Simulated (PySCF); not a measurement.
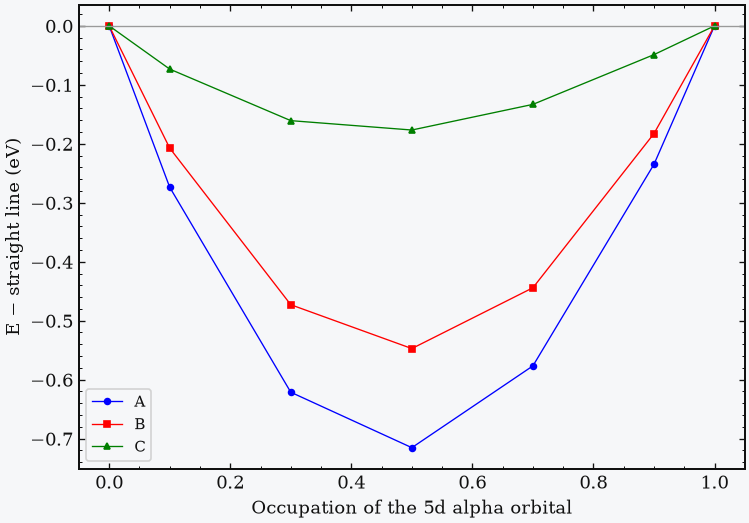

One 5d alpha orbital of Ta⁻ ([Xe] 4f¹⁴ 5d⁴ 6s²) is emptied in steps. The plot gives the energy less the straight line between the integer ends. PySCF, aug-cc-pVTZ-PP with a 60-electron core potential, unrestricted single determinants, no spin-orbit coupling. The curves are BHandHLYP, BLYP and HSE06 in some order.

**Which curve is which method, and what does its shape mean?**

A is BLYP: convex (delocalisation error), largest departure −0.72 eV, removal energy 0.4177 eV; B is HSE06: convex (delocalisation error), largest departure −0.55 eV, removal energy 0.4870 eV; C is BHandHLYP: convex (delocalisation error), largest departure −0.18 eV, removal energy −0.04664 eV. The measured removal energy is 0.3220 eV. The exact energy is a straight line between whole electron numbers.

Timing: 3 timed runs behind this took 9.1 to 14 s of wall time each, on one thread of AMD EPYC 9R45 or Intel Xeon Platinum 8259CL. The hosts were shared, so the times are rough.
